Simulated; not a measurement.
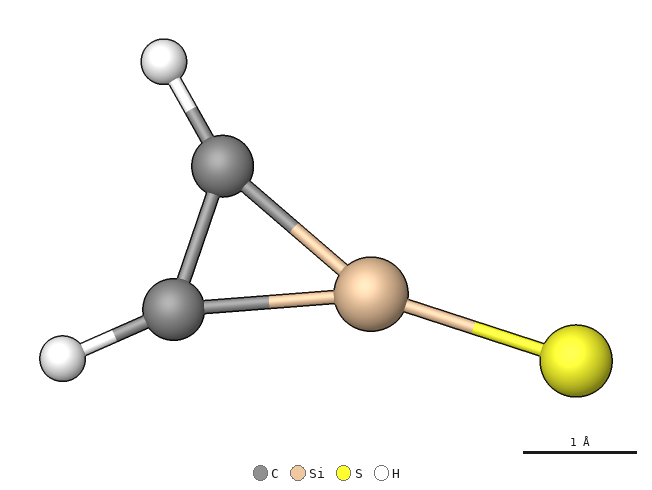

Rendered structure (ball-and-stick style).

The geometry was computed by an optimisation with PBE0-D4/def2-TZVP. No frequency run is at hand to confirm it as a minimum.

Q: Which formula does it have?

A: C2H2SSi, 6 atoms: 2 carbon, 2 hydrogen, 1 sulfur and 1 silicon.

Q: Give the symmetry (Schoenflies symbol).

A: C2v.

Q: How many atoms are distinct by symmetry?

A: 4: 2 C, 1 Si, 1 S, 2 H.

Q: Count the bonded pairs by element.

A: 2 C–Si, 2 C–H, 1 C–C, 1 S–Si. Sticks follow a distance rule.

The PBE0-D4/def2-TZVP run behind this (6 atoms in its input) took 18 s (wall time) on 2 threads of Arm Neoverse V2. The host was shared with other jobs. The program was a development build.
